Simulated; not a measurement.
## armchair graphene nanoribbon (N = 10, bare edges): bands by functional and under strain

Wanted: the relaxed geometry and the bands of the armchair graphene nanoribbon (N = 10, bare edges).

Calculated with an electronic-structure code; DFT PBE, plane waves, PAW; relaxation of a wire's period, in the first sound run; inputs show where later runs differ.

## (1) The structure

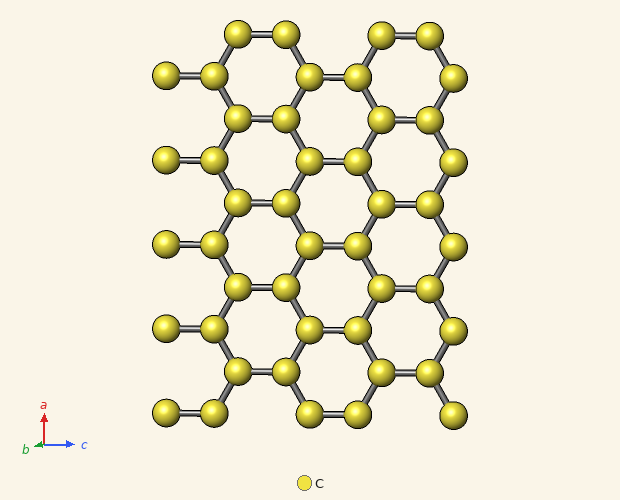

The cell as given, from the side, with the c axis across the page (carbon yellow). 1×1×2 cells are drawn. Some periodic images of atoms are drawn too.

The cell holds 20 atoms: 20 C. Cell: a = 18.068 Å, b = 7.000 Å, c = 4.260 Å, α = 90.0°, β = 90.0°, γ = 90.0°. Vacuum lies along a and b. The structure's axis is c.

## (2) Relaxation of atoms and period

Band widths follow the bond lengths, so the wire is relaxed first. The atoms and the third cell vector are free; the box across stays fixed as vacuum. Moments are seeded so that a magnetic state can form if it lies lower. A Fermi-Dirac smearing is set since the result may be a metal. The pressure printed is a third of the stress's trace over the whole box, vacuum included; only the stress along the axis is relaxed.

Input file input.yaml:

```yaml
crystal:
  lattice:
    - [18.068, 0.0, 0.0]
    - [0.0, 7.0, 0.0]
    - [0.0, 0.0, 4.26]
  atoms:
    - { symbol: C, position: [0.193712641, 0.5, 0.0], spin: 0.5 }
    - { symbol: C, position: [0.329837954, 0.5, 0.0] }
    - { symbol: C, position: [0.465963266, 0.5, 0.0] }
    - { symbol: C, position: [0.602088579, 0.5, 0.0] }
    - { symbol: C, position: [0.738213891, 0.5, 0.0] }
    - { symbol: C, position: [0.193712641, 0.5, 0.333333333], spin: 0.5 }
    - { symbol: C, position: [0.329837954, 0.5, 0.333333333] }
    - { symbol: C, position: [0.465963266, 0.5, 0.333333333] }
    - { symbol: C, position: [0.602088579, 0.5, 0.333333333] }
    - { symbol: C, position: [0.738213891, 0.5, 0.333333333] }
    - { symbol: C, position: [0.261775297, 0.5, 0.5] }
    - { symbol: C, position: [0.39790061, 0.5, 0.5] }
    - { symbol: C, position: [0.534025922, 0.5, 0.5] }
    - { symbol: C, position: [0.670151235, 0.5, 0.5] }
    - { symbol: C, position: [0.806276548, 0.5, 0.5], spin: -0.5 }
    - { symbol: C, position: [0.261775297, 0.5, 0.833333333] }
    - { symbol: C, position: [0.39790061, 0.5, 0.833333333] }
    - { symbol: C, position: [0.534025922, 0.5, 0.833333333] }
    - { symbol: C, position: [0.670151235, 0.5, 0.833333333] }
    - { symbol: C, position: [0.806276548, 0.5, 0.833333333], spin: -0.5 }
magnetization:
  spin_polarized: true
kpoints:
  mp_grid: { grid: [1, 1, 19] }
scf:
  occupations: { method: fermi_dirac, width: 0.05 }
hamiltonian:
  xc: pbe
relax:
  cell: { fix: [a, b, alpha, beta, gamma] }
  max_steps: 60
```

Started as:

```
$ dft run input.yaml --threads 8 --pin off --max-ram 16384MiB --backend cpu --events-out ev --progress --plain --runs-dir out
```

Numbers of over 12 decimals in the logs are rounded to 6 here.

The program printed:

```text
Engine: dft, aarch64-unknown-linux-gnu
Pseudopotentials: kind: paw
Pseudopotential: C, paw, valence charge 4, recommended cutoff 420 eV (normal), C.paw
Functional definition: PBE
  parameter kappa = 0.804
  parameter beta = 0.066725
  exchange = pbe_x(kappa = kappa, mu = beta*pi^2/3)
  correlation = pbe_c(beta = beta)
Crystal: 20 atoms, lattice volume = 538.788 Å³
Basis set: ecut = 420 eV, 10525 PW (Γ), exchange–correlation on 250×96×60 points (8 copies of the dense FFT grid, shifted against one another)
Bands: 61, of which v1, the nominal top of the filled ones, is band 40 counted from 1 (39 counted from 0)
Symmetry: 4 space group operations
Space group: Pmm2 (ITA 25), of the structure as read, at distance tolerance 8.1e-5 Å
Magnetic group: BNS 51.293 (UNI 391), of the structure as read, at distance tolerance 8.1e-5 Å
k-points: 10 of 19
Non-local potential: C, projectors of the file, l = 0: 2, l = 1: 2, l = 2: 1
PAW form: soft (Blöchl's): semilocal exchange-correlation on the pseudo side does not see the compensation charge
PAW one-centre angular grid: C, 110 points (default); XC on 64 Gauss nodes
Initial density: superposition of atomic densities (neutral atoms: chi_scale 0, normalization atom)
Starting moments: Σ|m| = 2 μB on 4 of 20 sites
Starting magnetic order: antiferromagnet; an inversion exchanges its spin sublattices: spin-degenerate at every k-point
Initial wavefunctions: pseudopotential atomic-orbital guess
Functional: x = pbe(κ = 0.804, μ = 0.219515), c = pbe(β = 0.066725)
SCF iter   1: F=—  HF=-5018.815353 eV  |F-HF|=—  |Δ(HF+E_count)|=         —  Δρ=3.72e-2 (↑3.72e-2 ↓3.72e-2)  dr2=2.79e1  dr2_m=2.59e-1  M=0.000 μB ∫|m|=0.471 μB  β_m=0.30  ethr=3.10e-3  ⟨swp⟩=10.2  Hψ=7249  notcnv=0  defer=110
preconditioner: auto → LDOS  [metal: Δε(μ)=0.069 eV  Ē_g=14.963 eV  σ=0.050 eV  W_gap=0.32  n_scr=76 (ndim 8)  ℏωp=14.3 eV  f_vac=0.543  D(μ)=3.19/eV (n_scr^D=10)]
spin=Collinear: LDOS preconditioning applied to the charge; magnetization (m = ρ↑ − ρ↓) channel mixes plain (no charge-response kernel on spin).
SCF iter   2: F=—  HF=-5012.031522 eV  |F-HF|=—  |Δ(HF+E_count)|=    6.78e0  Δρ=2.36e-2 (↑2.36e-2 ↓2.36e-2)  dr2=1.12e1  dr2_m=1.33e-1  M=0.001 μB ∫|m|=0.431 μB  β_m=0.30  ethr=3.10e-3  ⟨swp⟩=2.8  Hψ=2396  notcnv=0  defer=264
SCF iter   3: F=—  HF=-5008.183681 eV  |F-HF|=—  |Δ(HF+E_count)|=    3.85e0  Δρ=5.53e-3 (↑5.53e-3 ↓5.45e-3)  dr2=4.40e-1  dr2_m=6.30e-2  M=0.001 μB ∫|m|=0.443 μB  β_m=0.30  ethr=3.10e-3  ⟨swp⟩=4.2  Hψ=2435  notcnv=0  defer=262
SCF iter   4: F=—  HF=-5008.213480 eV  |F-HF|=—  |Δ(HF+E_count)|=   2.98e-2  Δρ=2.98e-3 (↑2.92e-3 ↓2.98e-3)  dr2=6.84e-2  dr2_m=3.30e-2  M=0.001 μB ∫|m|=0.439 μB  β_m=0.30  ethr=5.50e-4  ⟨swp⟩=4.2  Hψ=2039  notcnv=0  defer=252
SCF iter   5: F=—  HF=-5008.233797 eV  |F-HF|=—  |Δ(HF+E_count)|=   2.03e-2  Δρ=2.01e-3 (↑1.96e-3 ↓2.01e-3)  dr2=1.27e-2  dr2_m=1.76e-2  M=0.000 μB ∫|m|=0.437 μB  β_m=0.30  ethr=8.55e-5  ⟨swp⟩=2.5  Hψ=1345  notcnv=0  defer=252
SCF iter   6: F=—  HF=-5008.242703 eV  |F-HF|=—  |Δ(HF+E_count)|=   8.91e-3  Δρ=1.43e-3 (↑1.43e-3 ↓1.42e-3)  dr2=9.29e-4  dr2_m=9.67e-3  M=-0.000 μB ∫|m|=0.433 μB  β_m=0.30  ethr=1.59e-5  ⟨swp⟩=2.0  Hψ=1575  notcnv=0  defer=252
SCF iter   7: F=—  HF=-5008.247406 eV  |F-HF|=—  |Δ(HF+E_count)|=   4.70e-3  Δρ=1.06e-3 (↑1.06e-3 ↓1.06e-3)  dr2=1.91e-4  dr2_m=5.51e-3  M=-0.000 μB ∫|m|=0.423 μB  β_m=0.30  ethr=1.16e-6  ⟨swp⟩=2.0  Hψ=1810  notcnv=0  defer=252
Mixer restart at iter 7: flushing history
spin-set hold released at iteration 7 (site moments contracting): the magnetisation degrees of freedom join the quasi-Newton model from the next iteration; the mixer history was flushed
SCF iter   8: F=—  HF=-5008.249891 eV  |F-HF|=—  |Δ(HF+E_count)|=   2.48e-3  Δρ=8.05e-4 (↑8.05e-4 ↓8.04e-4)  dr2=9.93e-5  dr2_m=3.18e-3  M=-0.000 μB ∫|m|=0.414 μB  β_m=0.65  ethr=2.39e-7  ⟨swp⟩=2.0  Hψ=1726  notcnv=0  defer=252
SCF iter   9: F=—  HF=-5008.253127 eV  |F-HF|=—  |Δ(HF+E_count)|=   3.24e-3  Δρ=6.95e-5 (↑6.95e-5 ↓6.95e-5)  dr2=1.15e-5  dr2_m=2.30e-5  M=-0.000 μB ∫|m|=0.388 μB  β_m=0.82  ethr=1.24e-7  ⟨swp⟩=3.0  Hψ=2688  notcnv=0  defer=252
SCF iter  10: F=—  HF=-5008.253105 eV  |F-HF|=—  |Δ(HF+E_count)|=   2.26e-5  Δρ=2.34e-5 (↑2.28e-5 ↓2.34e-5)  dr2=3.43e-6  dr2_m=2.14e-6  M=-0.000 μB ∫|m|=0.385 μB  β_m=0.85  ethr=1.44e-8  ⟨swp⟩=2.0  Hψ=1875  notcnv=0  defer=252
SCF iter  11: F=—  HF=-5008.253107 eV  |F-HF|=—  |Δ(HF+E_count)|=   2.34e-6  Δρ=9.26e-6 (↑8.90e-6 ↓9.26e-6)  dr2=1.11e-6  dr2_m=3.08e-7  M=-0.000 μB ∫|m|=0.384 μB  β_m=0.82  ethr=4.28e-9  ⟨swp⟩=2.0  Hψ=1735  notcnv=0  defer=252
SCF iter  12: F=—  HF=-5008.253107 eV  |F-HF|=—  |Δ(HF+E_count)|=   3.18e-7  Δρ=4.67e-6 (↑4.52e-6 ↓4.67e-6)  dr2=1.02e-7  dr2_m=9.49e-8  M=-0.000 μB ∫|m|=0.383 μB  β_m=0.91  ethr=1.38e-9  ⟨swp⟩=2.0  Hψ=1610  notcnv=0  defer=252
SCF iter  13: F=—  HF=-5008.253108 eV  |F-HF|=—  |Δ(HF+E_count)|=   2.14e-7  Δρ=2.52e-6 (↑2.52e-6 ↓2.51e-6)  dr2=8.54e-8  dr2_m=2.07e-8  M=-0.000 μB ∫|m|=0.382 μB  β_m=0.87  ethr=1.25e-10  ⟨swp⟩=4.0  Hψ=3607  notcnv=0
SCF iter  14: F=—  HF=-5008.253108 eV  |F-HF|=—  |Δ(HF+E_count)|=   3.28e-8  Δρ=5.00e-7 (↑4.82e-7 ↓5.00e-7)  dr2=4.46e-9  dr2_m=6.61e-10  M=0.000 μB ∫|m|=0.382 μB  β_m=0.84  ethr=1.07e-10  ⟨swp⟩=4.0  Hψ=3458  notcnv=0
SCF iter  15: F=-5008.253108 eV  HF=-5008.253108 eV  |F-HF|=1.86e-10  |Δ(HF+E_count)|=  6.05e-10  Δρ=1.71e-7 (↑1.71e-7 ↓1.65e-7)  dr2=4.48e-10  dr2_m=7.31e-11  M=0.000 μB ∫|m|=0.382 μB  ethr=5.57e-12  ⟨swp⟩=3.0  Hψ=2670  notcnv=0
SCF 1 converged in 15 iterations: F = -5008.253108 eV  dr2 = 4.48e-10
  greatest PAW one-centre occupation: 0.676 electrons in one spin orbital (limit 2), on the C atom at site 9 (counted from 0), in its partial waves of l = 0
relax step   1: F+E_penalty+E_count = -5008.25310753 eV  Δ(F+E_penalty+E_count) = +0.000e0 eV  max|allowed force component| = 6.951e0 eV/Å  Δτ_max = 0.0000 Å  P = -1.347 GPa  Ω = 538.788 Å³  fix = [a, b, alpha, beta, gamma]  reactions: a -1.123, b +0.099 GPa  (15 SCF iters, dr2 threshold 1.00e-7 eV, accepted)
Crystal: 20 atoms, lattice volume = 541.396 Å³
Basis set: ecut = 420 eV, 10597 PW (Γ), exchange–correlation on 250×96×60 points (8 copies of the dense FFT grid, shifted against one another)
Initial density: handed on by an earlier stage of this run
Starting moments: Σ|m| = 2 μB on 4 of 20 sites; this step starts from the density that it was given
Initial wavefunctions: those handed on with the density
iter 1 solved again at ethr=7.17e-4 eV; its pass at ethr=3.10e-3 eV (dr2=5.73e-1 eV) is discarded
[...]
preconditioner: auto → Resta (q_TF=auto, 1.980 Å⁻¹)  ε∞=2.1  [insulator: Δε(μ)=0.978 eV  Ē_g=13.652 eV  σ=0.050 eV  W_gap=1.00  n_scr=76 (ndim 8)  ℏωp=14.2 eV  f_vac=0.596  D(μ)=0.00/eV (n_scr^D=0)  ε∞_Penn≈2.1  vacuum switching on, ρ_ref=1.4e-2 e/Å³]
spin=Collinear: Resta preconditioning applied to the charge; magnetization (m = ρ↑ − ρ↓) channel mixes plain (no charge-response kernel on spin).
SCF iter   2: F=—  HF=-5010.341784 eV  |F-HF|=—  |Δ(HF+E_count)|=   2.15e-4  Δρ=2.29e-5 (↑2.29e-5 ↓2.29e-5)  dr2=1.37e-6  dr2_m=2.63e-11  M=-0.000 μB ∫|m|=0.000 μB  β_m=0.63  ethr=3.59e-9  ⟨swp⟩=2.0  Hψ=1958  notcnv=0  defer=24
SCF iter   3: F=—  HF=-5010.341800 eV  |F-HF|=—  |Δ(HF+E_count)|=   1.60e-5  Δρ=1.44e-6 (↑1.44e-6 ↓1.44e-6)  dr2=1.73e-8  dr2_m=8.45e-13  M=0.000 μB ∫|m|=0.000 μB  β_m=0.64  ethr=1.72e-9  ⟨swp⟩=2.0  Hψ=1864  notcnv=0  defer=24
SCF iter   4: F=—  HF=-5010.341802 eV  |F-HF|=—  |Δ(HF+E_count)|=   1.82e-6  Δρ=4.39e-7 (↑4.39e-7 ↓4.39e-7)  dr2=4.28e-9  dr2_m=2.08e-13  M=0.000 μB ∫|m|=0.000 μB  β_m=0.64  ethr=2.16e-11  ⟨swp⟩=3.0  Hψ=1807  notcnv=0  defer=24
SCF iter   5: F=—  HF=-5010.341802 eV  |F-HF|=—  |Δ(HF+E_count)|=   2.96e-9  Δρ=1.56e-7 (↑1.56e-7 ↓1.56e-7)  dr2=2.15e-9  dr2_m=5.33e-14  M=0.000 μB ∫|m|=0.000 μB  β_m=0.54  ethr=5.35e-12  ⟨swp⟩=2.3  Hψ=1676  notcnv=0  defer=24
SCF iter   6: F=—  HF=-5010.341802 eV  |F-HF|=—  |Δ(HF+E_count)|=   2.23e-9  Δρ=7.17e-8 (↑7.14e-8 ↓7.17e-8)  dr2=2.23e-10  dr2_m=1.84e-14  M=0.000 μB ∫|m|=0.000 μB  β_m=0.53  ethr=2.69e-12  ⟨swp⟩=2.1  Hψ=1284  notcnv=0  defer=24
SCF iter   7: F=-5010.341802 eV  HF=-5010.341802 eV  |F-HF|=4.25e-10  |Δ(HF+E_count)|=  5.00e-10  Δρ=2.25e-8 (↑2.23e-8 ↓2.25e-8)  dr2=1.52e-11  dr2_m=6.65e-15  M=0.000 μB ∫|m|=0.000 μB  ethr=1.00e-12  ⟨swp⟩=4.0  Hψ=3346  notcnv=0
the starting moments were not kept: the SCF closed with an absolute magnetisation of 9.3e-8 μB, where they sum to 2 μB in size (4 sites). That is at most 0.1 of that sum. Measured as dr2_m measures the in/out step, that magnetisation stands 8.1e-16 eV from none, at or under the dr2_threshold of 2.0e-10 eV: it is no larger than a step whose dr2_m would equal this threshold.
SCF 9 converged in 7 iterations: F = -5010.341802 eV  dr2 = 1.52e-11
  greatest PAW one-centre occupation: 0.688 electrons in one spin orbital (limit 2), on the C atom at site 0 (counted from 0), in its partial waves of l = 0
relax step   9: F+E_penalty+E_count = -5010.34180184 eV  Δ(F+E_penalty+E_count) = -9.637e-3 eV  max|allowed force component| = 2.008e-3 eV/Å  Δτ_max = 0.0000 Å  P = +0.051 GPa  Ω = 546.787 Å³  fix = [a, b, alpha, beta, gamma]  reactions: a +0.005, b +0.106 GPa  stress off target by 4.25e-2 GPa on what of the cell is left free  SCF on the basis re-selected at this cell (its energy is not comparable with the rows above)  (7 SCF iters)
basis re-selected at this cell: Δ(F+E_penalty+E_count) = -9.637e-3 eV, ΔP = +0.030 GPa vs the last step (what re-selecting the basis moved, of the pressure what is left beyond the Pulay correction that the steps carried, after the strain that the cell walked since its last selection, with what the two solves' SCF thresholds leave and, on support functions, any second-order correction that the steps lacked; it is no m [...]
SCF converged after 7 iterations
Magnetization: 0.0000 μB (40.0000 up, 40.0000 down)
Absolute magnetization: 0.0000 μB (∫|ρ↑−ρ↓|, with the PAW one-centre terms)
Spin contamination: 0.0000 ħ² per cell (⟨S²⟩ above its minimum at these occupations)
Per-site moments (μB) at R_I (Å): [(3.2874402778092167e-9, 0.510728), (-2.2236285543845812e-10, 0.590134), (-2.820895363599211e-11, 0.587311), (8.65032157359e-11, 0.589860), (2.989593674389376e-9, 0.575930), (3.287440254982198e-9, 0.510728), (-2.2236292006514208e-10, 0.590134), (-2.820899344691193e-11, 0.587311), (8.650315668239659e-11, 0.589860), (2.9895935963472152e-9, 0.575930), (-3.0131884126747292e-9, 0.575930), [...]
Free energy (F): -5010.341802 eV
Harris-Foulkes:  -5010.341802 eV  (|F-HF|=4.25e-10)
Internal energy: -5010.341784 eV  (E = F + TS)
E sigma→0 (E₀):  -5010.341793 eV
Entropy (-TS):   -0.000018 eV (-0.001 meV/atom)
Fermi energy:    -1.034518 eV
--- Per-component energies (eV) ---
  E_band       = -787.084595
  E_kinetic    = 1803.033533
  E_local      = -14731.623505  (includes V_loc(G=0)·N_el)
  E_nonlocal   = 547.695331
  E_hartree    = 6453.401200
  E_xc         = -951.989848
  E_vxc        = -1177.532394  (∫ρ·V_xc dr)
  E_paw        = -1986.436296  (= ΣΔE_a)
  E_vpaw       = -135.459958  (= ΣTr[D̂ρ^β])
  E_aug_tail   = 0.000152  (compensation charges beyond the density's cutoff)
  E_ewald      = 3855.577649
  E_smearing   = -0.000018  (= −TS)
  E_closure    = -0.000000  (closes the sum)
  Σ components = -5010.341802   (vs F -5010.341802, Δ=0.00e0)
--- Forces (eV/Å), atoms counted from 1 ---
  atom   1  C     -0.00133571     0.00000000     0.00200807
  atom   2  C     -0.00079225     0.00000000    -0.00047985
  atom   3  C     -0.00041655     0.00000000    -0.00100559
  atom   4  C     -0.00026981     0.00000000    -0.00060467
  atom   5  C     -0.00129542     0.00000000     0.00098583
  atom   6  C     -0.00133571     0.00000000    -0.00200807
  atom   7  C     -0.00079225     0.00000000     0.00047985
  atom   8  C     -0.00041655     0.00000000     0.00100559
  atom   9  C     -0.00026981     0.00000000     0.00060467
  atom  10  C     -0.00129542     0.00000000    -0.00098583
  atom  11  C      0.00129837     0.00000000     0.00098759
  atom  12  C      0.00026929     0.00000000    -0.00060527
  atom  13  C      0.00041622    -0.00000000    -0.00100331
  atom  14  C      0.00079160     0.00000000    -0.00048031
  atom  15  C      0.00133428     0.00000000     0.00200408
  atom  16  C      0.00129837     0.00000000    -0.00098759
  atom  17  C      0.00026929     0.00000000     0.00060527
  atom  18  C      0.00041622    -0.00000000     0.00100331
  atom  19  C      0.00079160     0.00000000     0.00048031
  atom  20  C      0.00133428     0.00000000    -0.00200408
  max |Σ_I F_I| component: 5.90e-8 eV/Å
--- Stress (GPa, compression-positive) ---
        0.005158       0.000000       0.000000
        0.000000       0.106305       0.000000
        0.000000       0.000000       0.042455
  P = ⅓ Tr σ = 0.0513 GPa (0.513 kbar)
--- Relaxed structure (8 steps of the walk, 7 accepted, 1 SCFs on fresh bases) ---
  F+E_penalty+E_count = -5010.34180184 eV   max|allowed force component| = 2.008e-3 eV/Å   (the final SCF, on the basis selected at the relaxed cell)
  cell:  # Å, volume = 546.7875 Å³
    - [18.068, 0.0, 0.0]
    - [0.0, 7.0, 0.0]
    - [0.0, 0.0, 4.323251]
  atoms:
    - { symbol: C, position: [0.199706, 0.5, 0.023472] }
    - { symbol: C, position: [0.329706, 0.5, 0.000727372] }
    - { symbol: C, position: [0.466045, 0.5, 0.00023511] }
    - { symbol: C, position: [0.602127, 0.5, 0.00103773] }
    - { symbol: C, position: [0.738569, 0.5, 0.00421877] }
    - { symbol: C, position: [0.199706, 0.5, 0.309861] }
    - { symbol: C, position: [0.329706, 0.5, 0.332606] }
    - { symbol: C, position: [0.466045, 0.5, 0.333098] }
    - { symbol: C, position: [0.602127, 0.5, 0.332296] }
    - { symbol: C, position: [0.738569, 0.5, 0.329115] }
    - { symbol: C, position: [0.261420, 0.5, 0.504219] }
    - { symbol: C, position: [0.397862, 0.5, 0.501038] }
    - { symbol: C, position: [0.533944, 0.5, 0.500235] }
    - { symbol: C, position: [0.670283, 0.5, 0.500727] }
    - { symbol: C, position: [0.800283, 0.5, 0.523472] }
    - { symbol: C, position: [0.261420, 0.5, 0.829115] }
    - { symbol: C, position: [0.397862, 0.5, 0.832296] }
    - { symbol: C, position: [0.533944, 0.5, 0.833098] }
    - { symbol: C, position: [0.670283, 0.5, 0.832606] }
    - { symbol: C, position: [0.800283, 0.5, 0.809861] }
```

It took 82 s on 8 threads of Arm Neoverse V2, shared host; peak memory 1.7 GiB.

Step by step:

```tsv
step	energy less that of the first step (eV)	largest force component (eV/Å)	pressure (GPa)	volume (Å³)
1	0.0000	6.9507	-1.35	538.79
2	-1.5498	4.4061	-0.69	541.40
3	1.0788	21.6226	3.37	552.26
4	-1.9920	2.4522	-0.36	545.83
5	-2.0765	0.3807	-0.08	547.05
6	-2.0787	0.0949	0.02	546.30
7	-2.0790	0.0142	0.03	546.79
8	-2.0791	0.0017	0.02	546.79
9*	-2.0887	0.0020	0.05	546.79
```

Relaxation steps marked * repeat the geometry before them on a plane-wave basis chosen anew for their cell, so energy and pressure can jump there. Relaxation step 3 was tried and not accepted.

Forces are held to the 4 operations that the run works with; a distortion that breaks them can't arise in this run.

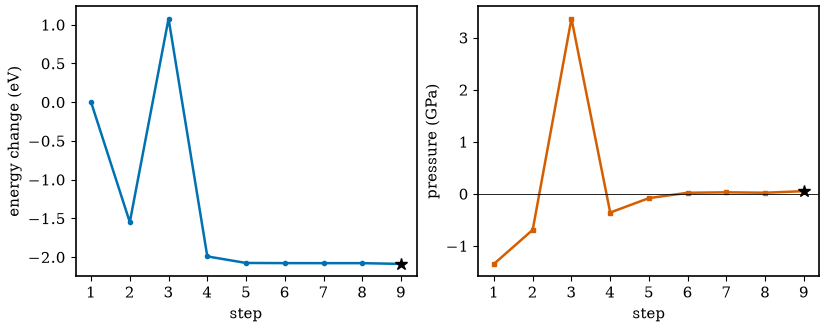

Energy and pressure along the relaxation. Stars mark steps on a basis chosen anew.

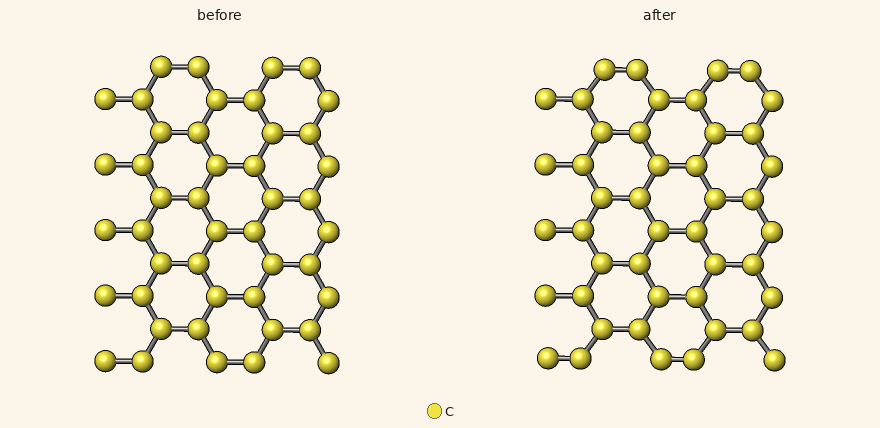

The structure before and after the relaxation, drawn at the same scale.

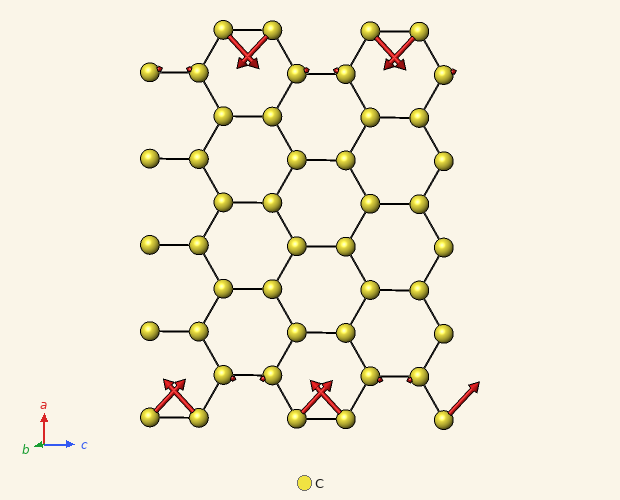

Displacements in the relaxation, exaggerated, measured against the changing cell; the longest in the cell stands for 0.15 Å. 1×1×2 cells are drawn. Some periodic images of atoms are drawn too.

```tsv
cell as run	before	after	change
c (Å)	4.260	4.323	+1.5 %
```

The atoms that moved most (Å, along periodic axes as changes of fractional coordinates times the final cell, across vacuum about the mean position):

```tsv
atom	dx	dy	dz	length
C15	-0.108	0.000	0.101	0.148
C20	-0.108	0.000	-0.101	0.148
C6	0.108	0.000	-0.101	0.148
C1	0.108	0.000	0.101	0.148
C10	0.006	0.000	-0.018	0.019
C5	0.006	0.000	0.018	0.019
C11	-0.006	0.000	0.018	0.019
C16	-0.006	0.000	-0.018	0.019
```

Numbers from this step:

```yaml
cell_length_along_the_wire: 4.323 Å
```

The cell's length comes to 4.323 Å with no moment.

(Continued in part 2 of 4.)

[Logs are printed without paths, hosts, clocks, repeated set-up lines and the standing remarks that a program may print on its own settings, such as how far it seeks lower states.]

[Hosts, paths, dates, database ids (printed as entryN), source tags and the programs' standing remarks are cut or masked in the printed files.]
